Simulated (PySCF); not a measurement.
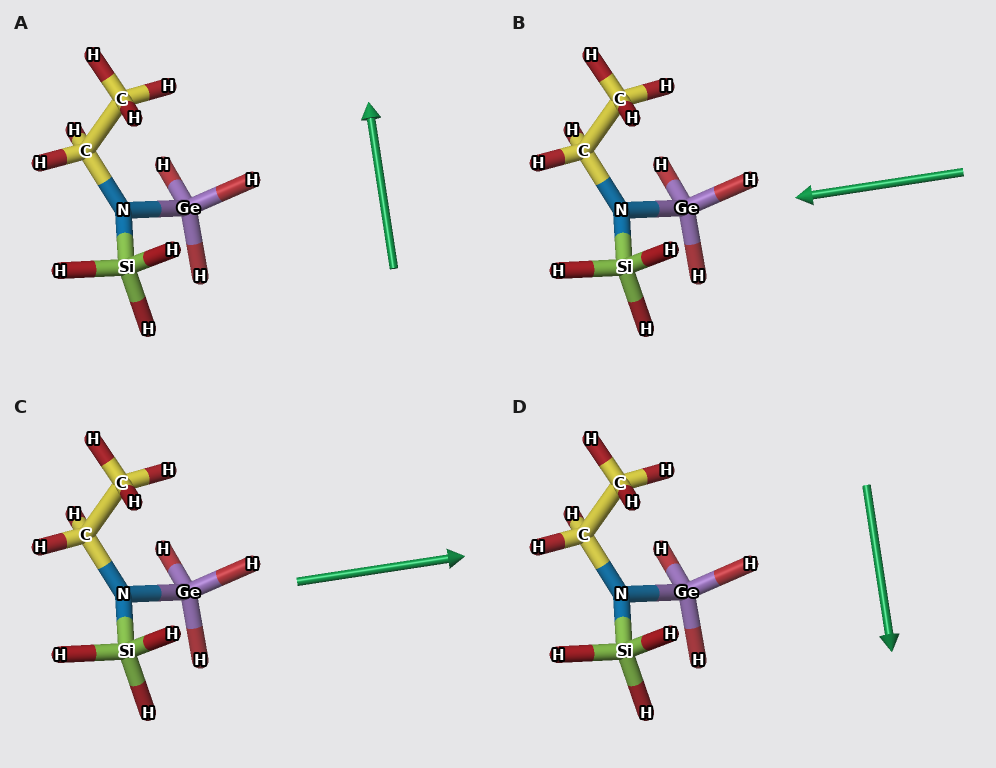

The same molecule four times, each with an arrow. The computed structure is the end point of a GFN2-xTB optimisation. No frequency run is at hand to confirm it as a minimum. Level of theory: PBE0/def2-SVPD, gas phase (PySCF 2.14.0).

Which arrow points along the dipole moment, from the negative to the positive end?

A. The dipole moment is 0.75 D.

The geometry is semi-empirical. Around Ge, Si such bond lengths and angles can be off by a tenth of an ångström or more and by several degrees, and values that hang on the shape move with them.

The TDDFT PBE0/def2-SVPD run behind this (16 atoms in its input) took 70 s (wall time) on one thread of Intel Xeon at 2.7 GHz, with a peak memory of 0.88 GiB. The host was shared with other jobs.
